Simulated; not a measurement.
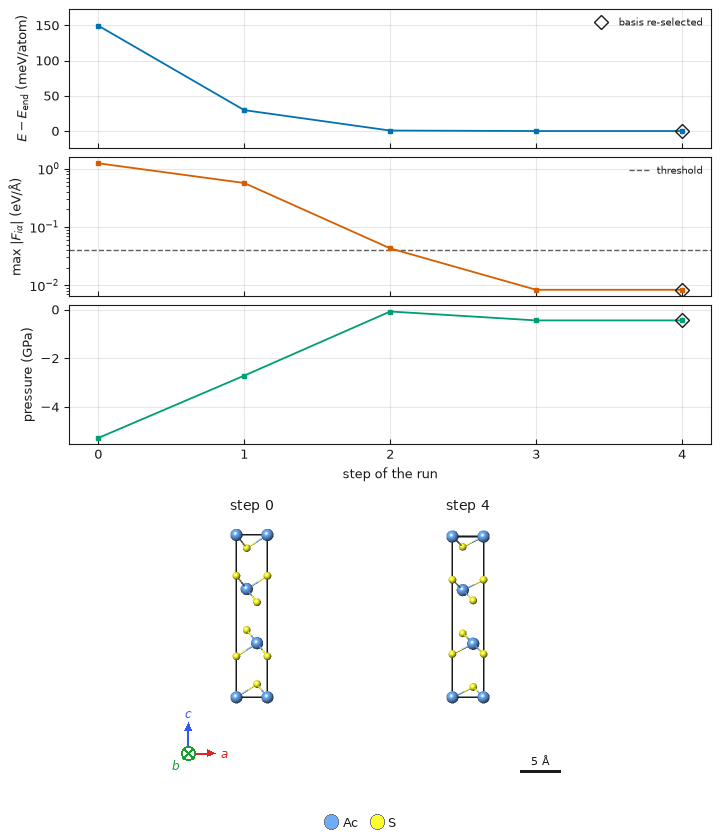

First and last geometry of a relaxation of solid AcS$_{2}$ (built on the CdCl2 type) (coarse preliminary run), with the history of the run. The picture is a ball-and-stick view of the conventional cell (3 times the calculation's cell), seen along the b axis. Lengths and directions refer to the drawn axes.

Computed with DFT PBEsol, scalar-relativistic, plane waves, PAW. Set-up: plane-wave cutoff 600 eV; k-point mesh 6 × 6 × 6; occupations gaussian; smearing width 0.05 eV; no spin polarisation; cell relaxed at fixed volume; force threshold 0.04 eV/Å; at most 40 steps.

> Did the run converge, and what did it change?

It converged. The largest moves relative to the cell, 0.35 Å, are those of S atoms. Ac stays in place. The drawn cell changes at constant volume: a = b 4.542 → 4.565 Å (+0.5 %), c 20.597 → 20.389 Å (−1.0 %). Some distances before and after: Ac–S 3.112 → 2.944 Å. Bond angles that change, for instance: Ac–S–Ac 93.7° → 101.7°, S–Ac–S 86.3° → 78.3°, S–Ac–S 93.7° → 101.7°. The space group stays R-3m (No. 166). Over 3 accepted moves (4 points after the start) the energy falls by 150 meV per atom. Largest force component: 1.2 eV/Å at the start, 0.0084 eV/Å at the end. The pressure goes from −5.27 to −0.44 GPa. The SCF was repeated once at an unchanged geometry on a basis and grid sized afresh for the cell, which shifted the energy by less than 0.05 meV per atom at most. The run took about 60 core-seconds on a shared host.

```
step  E − E(0), meV/atom  largest force component, eV/Å  pressure, GPa                      note
   0                0.00                         1.2354          -5.27                          
   1             -120.00                         0.5678          -2.71                          
   2             -149.02                         0.0430          -0.08                          
   3             -149.70                         0.0084          -0.44                          
   4             -149.70                         0.0084          -0.44  same geometry, new basis
```
